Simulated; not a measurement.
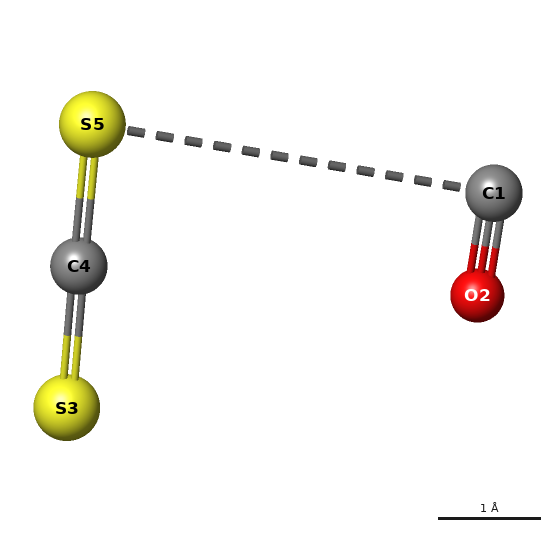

Two molecules or ions; the broken line marks their closest contact (measured against van der Waals radii). Geometry: a pair of rigid molecules at a changed separation. Program: an electronic-structure code.

Which two species are they?

CO and CS2 (`S=C=S.[C-]#[O+]`).

How long is the contact?

C1···S5 is 4.11 Å.

Give the counterpoise-corrected interaction energy (kJ/mol, monomers kept as in the pair) with RHF-CCSD(T) (frozen core)/def2-TZVPPD; B3LYP-D4/def2-TZVPPD; r2SCAN-D4/def2-TZVPPD; PBE-D4/def2-TZVPPD.

| level | interaction energy (kJ/mol) |
| --- | --- |
| RHF-CCSD(T) (frozen core)/def2-TZVPPD | −2.6 |
| B3LYP-D4/def2-TZVPPD | −3.3 |
| r2SCAN-D4/def2-TZVPPD | −2.9 |
| PBE-D4/def2-TZVPPD | −4.1 |

Cost: 12 timed runs behind this (inputs of 2 to 5 atoms) needed 0.8 to 30 s of wall time each (median 1.6 s), on 4 threads of Intel Xeon Platinum 8488C. The hosts were shared with other jobs. The program was a development build.
